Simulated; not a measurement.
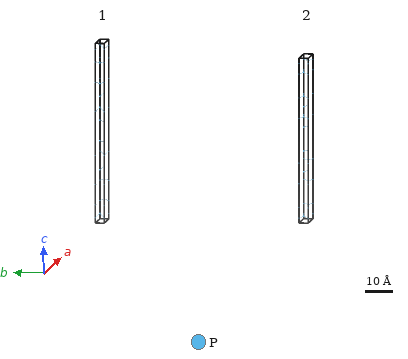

Two geometries of a crystal of P (built on the C_166 type) (coarse preliminary run), drawn at one scale. One is the start of a relaxation, the other its converged end. A ball-and-stick model of the conventional cell (3 times the calculation's cell), seen from a free direction. Lengths and directions refer to the drawn axes.

These are results of an electronic-structure code, DFT PBE, scalar-relativistic, plane waves, PAW, not measurements. (plane-wave cutoff 420 eV; k-point mesh 6 × 6 × 6; occupations gaussian; smearing width 0.1 eV; no spin polarisation; cell and atoms relaxed; force threshold 0.04 eV/Å; at most 70 steps)

Which one is relaxed?

Answer. Structure 1 is the relaxed one. Case: C type (R-3m, No. 166). The largest moves relative to the cell, 1.87 Å, are those of P atoms. The volume changes by −0.3 %, with a = b 3.441 → 3.289 Å (−4.4 %), c 74.831 → 81.609 Å (+9.1 %). Among the contacts that change: P–P 1.987 → 2.267 Å. Bond angles that change, for instance: P–P–P 119.9° → 93.0°. The space group stays R-3m (No. 166). The energy falls by 1237 meV per atom in 16 accepted moves (17 points after the start). Largest force component: 0.37 eV/Å at the start, 0.018 eV/Å at the end. The pressure goes from 16.20 to −0.03 GPa. The SCF was repeated once at an unchanged geometry on a basis and grid sized afresh for the cell, which shifted the energy by 0.5 meV per atom at most. The run took of the order of 3 core-minutes on a shared host.
